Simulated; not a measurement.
# CH5Cl2NSi···H2: what the fields show

The calculation's input:

```
crystal:
  periodic: [false, false, false]
  atoms:
    - {symbol: Si, position_ang: [-1.528412, -0.054193, -0.408136]}
    - {symbol: H, position_ang: [1.901976, 2.449254, 0.385725]}
    - {symbol: Cl, position_ang: [-1.061572, 1.257306, -1.926611]}
    - {symbol: Cl, position_ang: [-2.982175, 0.809120, 0.734485]}
    - {symbol: H, position_ang: [-2.031538, -1.266685, -1.077416]}
    - {symbol: H, position_ang: [1.318960, 2.261194, -0.041693]}
    - {symbol: N, position_ang: [-0.233826, -0.421660, 0.611990]}
    - {symbol: C, position_ang: [0.944255, -1.141694, 0.168244]}
    - {symbol: H, position_ang: [-0.087689, 0.160068, 1.422009]}
    - {symbol: H, position_ang: [0.677263, -1.811429, -0.652990]}
    - {symbol: H, position_ang: [1.343062, -1.762146, 0.974444]}
    - {symbol: H, position_ang: [1.739797, -0.479334, -0.190051]}
basis:
  gaussian: {orbitals: def2-TZVPP}
hamiltonian: {xc: pbe0, dispersion: d4}
output: {orbitals: {seedname: orbitals}}
```

Launched as:

```sh
dft run in.yaml --threads 8 --pin off --events-out ev --progress --plain --max-ram 19148MiB
```

The product side of a reaction path; geometry: PBE0-D4/def2-TZVP.

All numbers below come from an electronic-structure code, RKS PBE0-D4/def2-TZVPP.

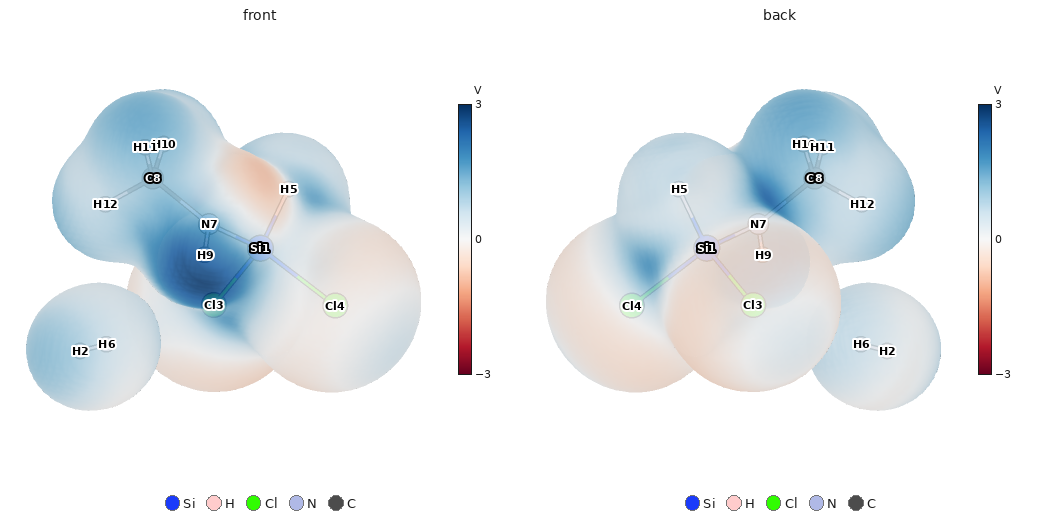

Figure 1. The electrostatic potential painted on the density surface at 0.004 e/bohr³, seen from the front and from behind; the colour scale runs from red (negative) to blue (positive).

Which sites attract a positive test charge, and which a negative one?

A positive charge is drawn to the negative regions and a negative charge to the positive ones. The most negative region (about −0.7 V) lies over N7, the most positive (about +2.7 V) over H9. Cl3 shows a σ-hole: about +0.3 V at the tip opposite its bond, against about −0.1 V on its flanks. Cl4 shows a σ-hole: about +0.5 V at the tip opposite its bond, against about −0.2 V on its flanks.

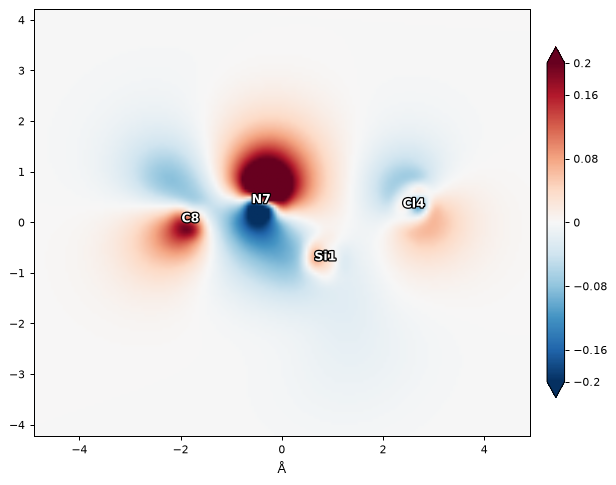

Figure 2. The HOMO on the plane of atoms Cl4, Si1 and N7 (values in Å⁻³ᐟ²; the overall sign is arbitrary).

What is the character of this orbital?

By Hirshfeld shares it lies mainly on N7 (about 55 %), C8 (about 10 %), Si1 (about 10 %), Cl3 (about 10 %) and H12 (about 5 %). Its energy is −7.52 eV.

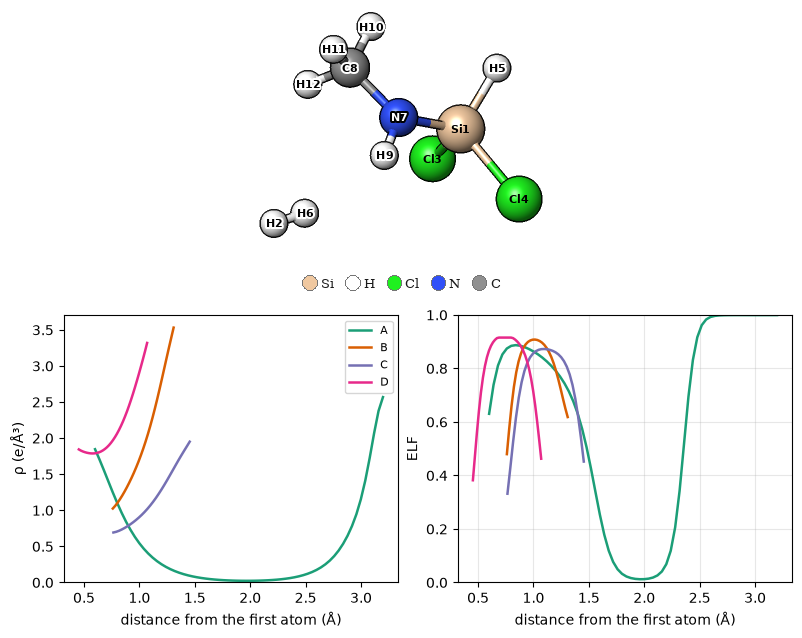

Figure 3. Total electron density and ELF along straight lines between neighbouring atoms. The curves leave out the atomic cores. The structure is drawn too.

Which curve belongs to which contact (Cl–H, C–N, Si–Cl and Si–N)? The first atom named is at distance zero.

Curve A: Cl3···H6 (3.20 Å): the density falls to about 0.02 e/Å³ on the way; the ELF dips to about 0 between them: a non-bonded, intermolecular contact. Curve B: Si–N (1.69 Å): ρ at the midpoint is about 1.2 e/Å³; the ELF peaks at about 0.90 between the atoms, as expected for a shared but strongly polarised pair. Curve C: Si–Cl (2.04 Å): ρ at the midpoint is about 0.94 e/Å³; the ELF peaks at about 0.85 between the atoms (a shared but strongly polarised pair). Curve D: C–N (1.45 Å): ρ is about 1.9 e/Å³ halfway; the ELF peaks at about 0.90 between the atoms: a shared electron pair.

A run of the PBE0-D4/def2-TZVPP calculation behind this (12 atoms in its input) took 2.1 s of wall time on 8 threads of Arm Neoverse V2. The host was shared, so the time is rough. The program was a development build.
